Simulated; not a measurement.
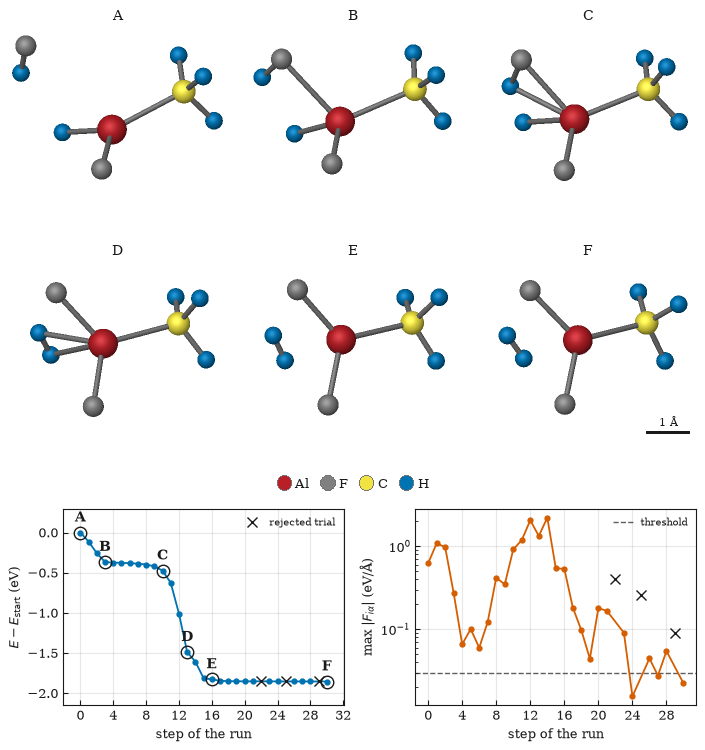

Frames of a relaxation of CH5AlF2, marked on the history of the run. Style: ball-and-stick. Shown at a tilt.

The run was meant to prepare an end point of a later path (reaction) calculation, from a guessed geometry; whether the relaxed structure still is that end point isn't judged here.

Level of theory: RKS revPBE-D4/6-31G*. Set-up: no spin polarisation; force threshold 0.03 eV/Å; at most 50 steps.

### Describe the path.

After 27 accepted moves (30 points after the start) the energy has fallen by 1.854 eV. Largest force component: 0.62 eV/Å at the start, 0.022 eV/Å at the end. The line search rejected the trial steps at points 22, 25, 29 of the run, counted from 0. The forces were under the threshold at step 24 (counted from 0), but the run went on from there. The largest move after the best rigid fit is that of an H atom, 1.18 Å. Largest moves by element: H 1.18 Å, F 1.15 Å, Al 0.95 Å, C 0.21 Å. Among the contacts that change: F–H 0.941 → 2.648 Å, Al–F 2.876 → 1.676 Å, Al–H 1.579 → 2.695 Å, H–H 1.862 → 0.750 Å. New bonds form, among them: Al–F (2.88 → 1.68 Å), H–H (1.86 → 0.75 Å). Bonds break, among them: Al–H (1.58 → 2.70 Å), F–H (0.94 → 2.65 Å). Among other motions, groups turn about Al–C by about 60°. Cost: 36 s on 1 thread of Intel(R) Xeon(R) 6975P-C (Granite Rapids) (shared host), peak memory 0.17 GiB. From step 0 to 3: an F atom moves most (0.59 Å), energy −0.366 eV. From step 3 to 10: an H atom moves most (0.39 Å), energy −0.107 eV. From step 10 to 13: an H atom moves most (0.38 Å), energy −1.014 eV. From step 13 to 16: F and H atoms move most (0.45 Å), energy −0.339 eV. From step 16 to 30: an F atom moves most (0.23 Å), energy −0.027 eV.

| step | E − E(0), eV | largest force component, eV/Å | note |
| --- | --- | --- | --- |
| 0 | 0.0000 | 0.6232 |  |
| 1 | -0.1124 | 1.0868 |  |
| 2 | -0.2578 | 0.9760 |  |
| 3 | -0.3658 | 0.2722 |  |
| 4 | -0.3743 | 0.0659 |  |
| 5 | -0.3764 | 0.1004 |  |
| 6 | -0.3809 | 0.0598 |  |
| 7 | -0.3867 | 0.1227 |  |
| 8 | -0.3977 | 0.4195 |  |
| 9 | -0.4197 | 0.3470 |  |
| 10 | -0.4732 | 0.9166 |  |
| 11 | -0.6266 | 1.1886 |  |
| 12 | -1.0102 | 2.0588 |  |
| 13 | -1.4872 | 1.3322 |  |
| 14 | -1.6067 | 2.2136 |  |
| 15 | -1.8137 | 0.5426 |  |
| 16 | -1.8266 | 0.5352 |  |
| 17 | -1.8443 | 0.1822 |  |
| 18 | -1.8492 | 0.0973 |  |
| 19 | -1.8511 | 0.0441 |  |
| 21 | -1.8516 | 0.1668 |  |
| 22 | -1.8459 | 0.4005 | rejected |
| 23 | -1.8518 | 0.0906 |  |
| 24 | -1.8528 | 0.0155 |  |
| 25 | -1.8507 | 0.2572 | rejected |
| 26 | -1.8530 | 0.0444 |  |
| 27 | -1.8532 | 0.0276 |  |
| 28 | -1.8533 | 0.0545 |  |
| 29 | -1.8533 | 0.0905 | rejected |
| 30 | -1.8537 | 0.0223 |  |
